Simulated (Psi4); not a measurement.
## Single-point calculation of GeO (charge +1)

System: GeO, charge +1, multiplicity 2.
Method: DSD-PBEP86/cc-pVTZ, UKS (Psi4 1.11).

The geometry is that of the parent species in another charge or spin state. The geometry comes from this level: PBE0-D4/def2-TZVP.

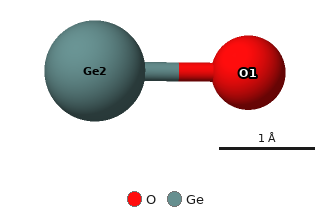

Fig. 1: The structure (ball-and-stick view, seen on its broad side; atoms are numbered from 1 in the order of the input). Sticks mark near contacts.

Input (calc.in)
```
memory 2200 mb

molecule geom {
  1 2
  O      0.000000     0.000000    -0.023040
  Ge     0.000000     0.000000     1.599530
  units angstrom
  symmetry c1
}

set {
  basis                cc-pVTZ
  reference            uks
  puream               true
  e_convergence        1e-09
  d_convergence        1e-08
  scf_type             pk
  dft_radial_points    99
  dft_spherical_points 590
  num_frozen_docc      10
  maxiter              100
}

energy("dsd-pbep86")
print_variables()
```

Run on 1 thread of Intel Xeon @ 2.50GHz (Skylake/Cascade Lake), 189 GiB of memory available, shared host.

Launched with:
```bash
psi4 calc.in calc.out -n 1
```

Log
```
Psi4 1.11 release

   => Loading Basis Set <=

    Name: CC-PVTZ
    Role: ORBITAL
    Keyword: BASIS

         ---------------------------------------------------------
                                   SCF
                              UKS Reference
                        1 Threads,   2098 MiB Core
         ---------------------------------------------------------

  ==> Geometry <==

    Molecular point group: c1
    Full point group: C_inf_v

    Geometry (in Angstrom), charge = 1, multiplicity = 2:

       Center              X                  Y                   Z               Mass
    ------------   -----------------  -----------------  -----------------  -----------------
         O            0.000000000000     0.000000000000    -1.333935697428    15.994914619570
         GE           0.000000000000     0.000000000000     0.288634302572    73.921177761000

  Running in c1 symmetry.

  Rotational constants: A = ************  B =      0.48694  C =      0.48694 [cm^-1]
  Rotational constants: A = ************  B =  14598.12024  C =  14598.12024 [MHz]
  Nuclear repulsion =   83.490614230215044

  Charge       = 1
  Multiplicity = 2
  Electrons    = 39
  Nalpha       = 20
  Nbeta        = 19

  ==> Algorithm <==

  SCF Algorithm Type is PK.
  DIIS enabled.
  MOM disabled.
  Fractional occupation disabled.
  Guess Type is SAD.
  Energy threshold   = 1.00e-09
  Density threshold  = 1.00e-08
  Integral threshold = 1.00e-12

  ==> Primary Basis <==

  Basis Set: CC-PVTZ
    Blend: CC-PVTZ
    Number of shells: 25
    Number of basis functions: 73
    Number of Cartesian functions: 84
    Spherical Harmonics?: true
    Max angular momentum: 3

  ==> DFT Potential <==

   => LibXC <=

    Version 7.1.2

   => Composite Functional: DSD-PBEP86 <=

    DSD-PBEP86 SCS Double Hybrid XC Functional (not dispersion corrected)

    Deriv               =              1
    GGA                 =           TRUE
    Meta                =          FALSE

    Exchange Hybrid     =           TRUE
    MP2 Hybrid          =           TRUE

   => Exchange Functionals <=

    0.2800     XC_GGA_X_PBE

   => Exact (HF) Exchange <=

    0.7200               HF

   => Correlation Functionals <=

    0.4400     XC_GGA_C_P86

   => MP2 Correlation <=

    MP2 SCS Hybrid      =           TRUE
    MP2 OS Alpha        =       0.510000
    MP2 SS Alpha        =       0.360000

   => LibXC Density Thresholds  <==

    XC_GGA_C_P86:  1.00E-15
    XC_GGA_X_PBE:  1.00E-15

   => Molecular Quadrature <=

    Radial Scheme          =       TREUTLER
    Pruning Scheme         =           NONE
    Nuclear Scheme         =       TREUTLER

    Blocking Scheme        =         OCTREE
    BS radius alpha        =              1
    Pruning alpha          =              1
    Radial Points          =             99
    Spherical Points       =            590
    Total Points           =         110500
    Total Blocks           =            922
    Max Points             =            256
    Max Functions          =             73
    Weights Tolerance      =       1.00E-15

  ==> Integral Setup <==

  Using in-core PK algorithm.
   Calculation information:
      Number of atoms:                   2
      Number of AO shells:              25
      Number of primitives:            145
      Number of atomic orbitals:        84
      Number of basis functions:        73

      Integral cutoff                 1.00e-12
      Number of threads:                 1

  Performing in-core PK
  Using 7298102 doubles for integral storage.
  We computed 52975 shell quartets total.
  Whereas there are 52975 unique shell quartets.

  ==> DiskJK: Disk-Based J/K Matrices <==

    J tasked:                  Yes
    K tasked:                  Yes
    wK tasked:                  No
    Memory [MiB]:             1354
    Schwarz Cutoff:          1E-12

  Cached 100.0% of DFT collocation blocks in 0.213 [GiB].

  Minimum eigenvalue in the overlap matrix is 3.2552069189E-03.
  Reciprocal condition number of the overlap matrix is 8.7024025807E-04.
    Using symmetric orthogonalization.

  ==> Pre-Iterations <==

  SCF Guess: Superposition of Atomic Densities via on-the-fly atomic UHF (no occupation information).

   -------------------------
    Irrep   Nso     Nmo
   -------------------------
     A         73      73
   -------------------------
    Total      73      73
   -------------------------

  ==> Iterations <==

                        Total Energy        Delta E     RMS |[F,P]|

   @UKS iter SAD: -2146.75380968632908   -2.14675e+03   0.00000e+00
   @UKS iter   1: -2150.06988071892374   -3.31607e+00   2.37156e-02 ADIIS/DIIS
   @UKS iter   2: -2150.35213871451651   -2.82258e-01   1.92053e-02 ADIIS/DIIS
   @UKS iter   3: -2150.70275632561334   -3.50618e-01   4.33792e-03 ADIIS/DIIS
   @UKS iter   4: -2150.73902569974689   -3.62694e-02   1.44283e-03 ADIIS/DIIS
   @UKS iter   5: -2150.74702271878641   -7.99702e-03   3.93703e-04 ADIIS/DIIS
   @UKS iter   6: -2150.75043906085511   -3.41634e-03   1.96683e-04 ADIIS/DIIS
   @UKS iter   7: -2150.75144959258751   -1.01053e-03   8.18921e-05 DIIS
   @UKS iter   8: -2150.75159151326397   -1.41921e-04   3.24163e-05 DIIS
   @UKS iter   9: -2150.75160047900090   -8.96574e-06   8.21843e-06 DIIS
   @UKS iter  10: -2150.75160128532525   -8.06324e-07   4.74710e-06 DIIS
   @UKS iter  11: -2150.75160173031600   -4.44991e-07   1.88590e-06 DIIS
   @UKS iter  12: -2150.75160181304182   -8.27258e-08   3.39010e-07 DIIS
   @UKS iter  13: -2150.75160181563797   -2.59615e-09   7.29063e-08 DIIS
   @UKS iter  14: -2150.75160181573165   -9.36780e-11   3.76778e-08 DIIS
   @UKS iter  15: -2150.75160181574347   -1.18234e-11   7.11032e-09 DIIS
  Energy and wave function converged.

  ==> Post-Iterations <==

   Electrons on quadrature grid:
      Nalpha   =   20.0000001323 ; deviation = 1.323e-07
      Nbeta    =   19.0000001248 ; deviation = 1.248e-07
      Ntotal   =   39.0000002571 ; deviation = 2.571e-07

   @Spin Contamination Metric:   3.348572580E-02
   @S^2 Expected:                7.500000000E-01
   @S^2 Observed:                7.834857258E-01
   @S   Expected:                5.000000000E-01
   @S   Observed:                5.000000000E-01

    Orbital Energies [Eh]
    ---------------------

    Alpha Occupied:

       1A   -403.336059     2A    -51.684009     3A    -45.914258
       4A    -45.914258     5A    -45.913821     6A    -20.405284
       7A     -7.220809     8A     -5.259389     9A     -5.258466
      10A     -5.258466    11A     -1.866933    12A     -1.853240
      13A     -1.853240    14A     -1.851814    15A     -1.851814
      16A     -1.505195    17A     -0.943883    18A     -0.764755
      19A     -0.764755    20A     -0.736823

    Alpha Virtual:

      21A     -0.277138    22A     -0.277138    23A     -0.141073
      24A     -0.028631    25A      0.038576    26A      0.038576
      27A      0.061963    28A      0.061963    29A      0.088346
      30A      0.132587    31A      0.132587    32A      0.258890
      33A      0.472569    34A      0.575669    35A      0.575669
      36A      0.778737    37A      0.778737    38A      0.817160
      39A      0.817160    40A      0.884790    41A      0.884790
      42A      0.967079    43A      0.967079    44A      0.982748
      45A      0.997840    46A      0.997840    47A      1.018344
      48A      1.245992    49A      1.303826    50A      1.303826
      51A      1.396608    52A      1.504751    53A      1.504751
      54A      1.954298    55A      1.954298    56A      2.073341
      57A      2.350058    58A      3.739640    59A      3.739640
      60A      4.421251    61A      5.119519    62A      5.119520
      63A      5.126512    64A      5.126512    65A      5.167226
      66A      5.167226    67A      5.226035    68A      6.282363
      69A      6.282363    70A      6.540951    71A      6.540951
      72A      6.703859    73A      8.750698

    Beta Occupied:

       1A   -403.335444     2A    -51.683694     3A    -45.914268
       4A    -45.914268     5A    -45.910876     6A    -20.374958
       7A     -7.219597     8A     -5.258902     9A     -5.258902
      10A     -5.251849    11A     -1.856294    12A     -1.853684
      13A     -1.853684    14A     -1.850176    15A     -1.850176
      16A     -1.401296    17A     -0.783351    18A     -0.723558
      19A     -0.723558

    Beta Virtual:

      20A     -0.366715    21A     -0.267670    22A     -0.267670
      23A     -0.110359    24A     -0.016218    25A      0.038009
      26A      0.038009    27A      0.059368    28A      0.059368
      29A      0.126272    30A      0.144174    31A      0.144174
      32A      0.274993    33A      0.526730    34A      0.590513
      35A      0.590513    36A      0.782768    37A      0.782768
      38A      0.813945    39A      0.813945    40A      0.905559
      41A      0.905559    42A      0.965033    43A      0.965033
      44A      1.008200    45A      1.016271    46A      1.016271
      47A      1.074002    48A      1.270572    49A      1.302916
      50A      1.302916    51A      1.420286    52A      1.515108
      53A      1.515108    54A      1.999945    55A      1.999945
      56A      2.103130    57A      2.405453    58A      3.763787
      59A      3.763787    60A      4.500506    61A      5.135912
      62A      5.135912    63A      5.155975    64A      5.155976
      65A      5.222208    66A      5.222208    67A      5.294756
      68A      6.306366    69A      6.306366    70A      6.620192
      71A      6.620192    72A      6.811851    73A      8.778086

    Final Occupation by Irrep:
              A
    DOCC [    19 ]
    SOCC [     1 ]
    NA   [    20 ]
    NB   [    19 ]

  @UKS Final Energy: -2150.75160181574347

   => Energetics <=

    Nuclear Repulsion Energy =             83.4906142302150442
    One-Electron Energy =               -3151.9294859852011541
    Two-Electron Energy =                 942.4326309439504712
    DFT Exchange-Correlation Energy =     -24.7453610047076928
    Empirical Dispersion Energy =           0.0000000000000000
    VV10 Nonlocal Energy =                  0.0000000000000000
    Total Energy =                      -2150.7516018157430153

  UHF NO Occupations:
  HONO-2 :   18  A 1.9972616
  HONO-1 :   19  A 1.9894361
  HONO-0 :   20  A 1.0000000
  LUNO+0 :   21  A 0.0105639
  LUNO+1 :   22  A 0.0027384
  LUNO+2 :   23  A 0.0027384
  LUNO+3 :   24  A 0.0007444

Computation Completed

Properties will be evaluated at   0.000000,   0.000000,   0.000000 [a0]

Properties computed using the SCF density matrix

 Multipole Moments:

 ------------------------------------------------------------------------------------
     Multipole            Electronic (a.u.)      Nuclear  (a.u.)        Total (a.u.)
 ------------------------------------------------------------------------------------

 L = 1.  Multiply by 2.5417464519 to convert [e a0] to [Debye]
 Dipole X            :         -0.0000000            0.0000000           -0.0000000
 Dipole Y            :          0.0000000            0.0000000            0.0000000
 Dipole Z            :          3.8216874           -2.7121121            1.1095754
 Magnitude           :                                                    1.1095754

 ------------------------------------------------------------------------------------

	total time  =         46 seconds =       0.77 minutes

   => Loading Basis Set <=

    Name: (CC-PVTZ AUX)
    Role: RIFIT
    Keyword: DF_BASIS_MP2

	 --------------------------------------------------------
	                          DF-MP2
	      2nd-Order Density-Fitted Moller-Plesset Theory
	              UMP2 Wavefunction,   1 Threads

	 --------------------------------------------------------

	 --------------------------------------------------------
	                 NBF =    73, NAUX =   247
	 --------------------------------------------------------
	   CLASS    FOCC     OCC    AOCC    AVIR     VIR    FVIR
	   ALPHA      10      20      10      53      53       0
	    BETA      10      19       9      54      54       0
	 --------------------------------------------------------

	-----------------------------------------------------------
	 ==================> DF-MP2 Energies <====================
	-----------------------------------------------------------
	 Reference Energy          =   -2150.7516018157434701 [Eh]
	 Singles Energy            =      -0.0000000000000000 [Eh]
	 Same-Spin Energy          =      -0.1093573625582352 [Eh]
	 Opposite-Spin Energy      =      -0.2831608309856254 [Eh]
	 Correlation Energy        =      -0.3925181935438605 [Eh]
	 Total Energy              =   -2151.1441200092872350 [Eh]
	-----------------------------------------------------------
	 ================> DF-SCS-MP2 Energies <==================
	-----------------------------------------------------------
	 SCS Same-Spin Scale       =       0.3600000000000000 [-]
	 SCS Opposite-Spin Scale   =       0.5100000000000000 [-]
	 SCS Same-Spin Energy      =      -0.0393686505209647 [Eh]
	 SCS Opposite-Spin Energy  =      -0.1444120238026690 [Eh]
	 SCS Correlation Energy    =      -0.3762454513688289 [Eh]
	 SCS Total Energy          =   -2151.1278472671124291 [Eh]
	-----------------------------------------------------------

    DSD-PBEP86 Energy Summary
    -------------------------
    DFT Reference Energy                  = -2150.7516018157434701
    Scaled MP2 Correlation                =    -0.1837806743236336
    @Final double-hybrid DFT total energy = -2150.9353824900672407

	total time  =          1 seconds =       0.02 minutes

  Variable Map:
  ----------------------------------------------------------------------------
  "CURRENT ENERGY"                             =>   -2150.935382490067
  "CURRENT REFERENCE ENERGY"                   =>   -2150.751601815743
  "DD SOLVATION ENERGY"                        =>       0.000000000000
  "DFT FUNCTIONAL TOTAL ENERGY"                =>   -2150.751601815743
  "DFT TOTAL ENERGY"                           =>   -2150.935382490067
  "DFT VV10 ENERGY"                            =>       0.000000000000
  "DFT XC ENERGY"                              =>     -24.745361004708
  "DOUBLE-HYBRID CORRECTION ENERGY"            =>      -0.183780674324
  "DSD-PBEP86 DOUBLE-HYBRID CORRECTION ENERGY" =>      -0.183780674324
  "DSD-PBEP86 TOTAL ENERGY"                    =>   -2150.935382490067
  "GRID ELECTRONS ALPHA"                       =>      20.000000132349
  "GRID ELECTRONS BETA"                        =>      19.000000124764
  "GRID ELECTRONS TOTAL"                       =>      39.000000257113
  "NUCLEAR REPULSION ENERGY"                   =>      83.490614230215
  "ONE-ELECTRON ENERGY"                        =>   -3151.929485985201
  "PCM POLARIZATION ENERGY"                    =>       0.000000000000
  "PE ENERGY"                                  =>       0.000000000000
  "SCF ITERATION ENERGY"                       =>   -2150.751601815743
  "SCF ITERATIONS"                             =>      15.000000000000
  "SCF TOTAL ENERGY"                           =>   -2150.751601815743
  "TWO-ELECTRON ENERGY"                        =>     942.432630943950
  "XC GRID RADIAL POINTS"                      =>      99.000000000000
  "XC GRID SPHERICAL POINTS"                   =>     590.000000000000
  "XC GRID TOTAL POINTS"                       =>  110500.000000000000

  Array Variable Map:
  ----------------------------------------------------------------------------
  "CURRENT DIPOLE"                             =>      -0.000000000000 ... 1.109575384433 1 by 3
  "SCF DIPOLE"                                 =>      -0.000000000000 ... 1.109575384433 1 by 3
  "SCF TOTAL ENERGIES"                         =>   -2146.753809686329 ... -2150.751601815743 1 by 16

    Psi4 run time: 0:00:47.14
```

Results in brief

```tsv
quantity	value
outcome	converged
total energy	−2150.935382 hartree
SCF energy	−2150.751602 hartree
basis functions	73
⟨S²⟩	0.783
wall time	50 s
peak memory	1.3 GiB
```
